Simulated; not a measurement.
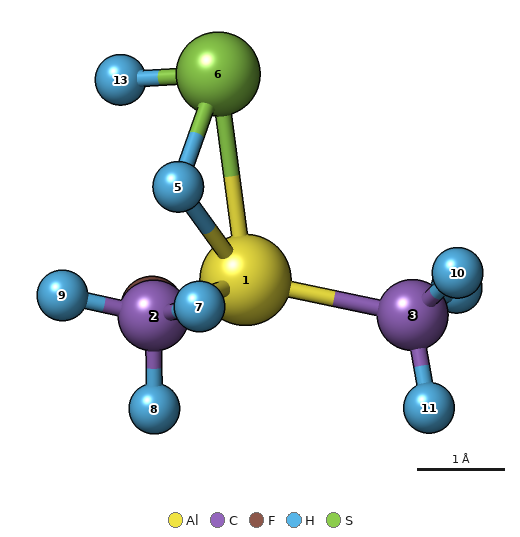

**Figure 1.** The starting structure (ball-and-stick view, seen at a tilt; atoms are numbered from 1 in the order of the input). Sticks mark near contacts.

## Run report: C₂H₈AlFS, saddle-point search

The run: saddle-point search of C₂H₈AlFS. Method and program: RKS PBE0-D4/def2-SVP.

### The input
```yaml
crystal:
  periodic: [false, false, false]
  atoms:
    - {symbol: Al, position_ang: [-0.596800, -0.165400, 0.026600]}
    - {symbol: C, position_ang: [1.149100, -0.151700, 1.231600]}
    - {symbol: C, position_ang: [-0.408500, -0.869200, -1.805500]}
    - {symbol: F, position_ang: [-1.840800, -0.471800, 1.080400]}
    - {symbol: H, position_ang: [0.363000, 1.169900, 0.670100]}
    - {symbol: S, position_ang: [-0.599900, 2.253600, -0.044400]}
    - {symbol: H, position_ang: [2.111400, -0.004200, 0.740000]}
    - {symbol: H, position_ang: [1.057400, -1.236300, 1.390500]}
    - {symbol: H, position_ang: [1.223600, 0.268000, 2.237700]}
    - {symbol: H, position_ang: [0.387500, -0.361600, -2.356000]}
    - {symbol: H, position_ang: [-0.158100, -1.933600, -1.806700]}
    - {symbol: H, position_ang: [-1.318300, -0.769100, -2.404800]}
    - {symbol: H, position_ang: [-1.369700, 2.271500, 1.040500]}
basis:
  gaussian: {orbitals: def2-SVP}
hamiltonian: {xc: pbe0, dispersion: d4}
saddle:
  max_steps: 30
  mode_guess:
    - [-0.0000, 0.0000, -0.0000]
    - [0.0000, 0.0000, 0.0000]
    - [0.0000, -0.0000, 0.0000]
    - [0.0000, -0.0000, 0.0000]
    - [0.0000, -0.0000, 0.0000]
    - [-0.0000, -0.0000, -0.0000]
    - [0.0000, 0.0000, 0.0000]
    - [-0.0000, 0.0000, -0.0000]
    - [0.0000, 0.0000, 0.0000]
    - [0.0000, 0.0000, -0.0000]
    - [0.0000, -0.0000, 0.0000]
    - [0.0000, -0.0000, 0.0000]
    - [0.0000, 0.0000, -0.0000]
```

Run on 8 threads of Arm Neoverse V2, 23 GiB of memory available, shared host.

Run as:
```bash
dft run in.yaml --threads 8 --pin off --events-out ev --progress --plain --max-ram 19148MiB
```

### What the program printed
```
Error: invalid value for `saddle.mode_guess`: has no component on a free degree of freedom — its frozen components are dropped, and so is its uniform translation along each direction along which no atom is frozen; give the guess a component on an atom that moves relative to the others, or omit it for a random start direction
```

### What the run reported

| quantity | value |
| --- | --- |
| outcome | refused by the program |

### What went wrong

This input holds a deliberate fault: mode guess of zeros. The program refused the input: “invalid value for `saddle.mode_guess`: has no component on a free degree of freedom — its frozen components are dropped, and so is its uniform translation along each direction along which no atom is frozen; give the guess a component on an atom that moves relative to the others, or omit it for a random start direction”

The run behind this (13 atoms in its input) lasted 0.05 s of wall time on 8 threads of Arm Neoverse V2. The machine was shared, so the time is rough. The program was a development build.
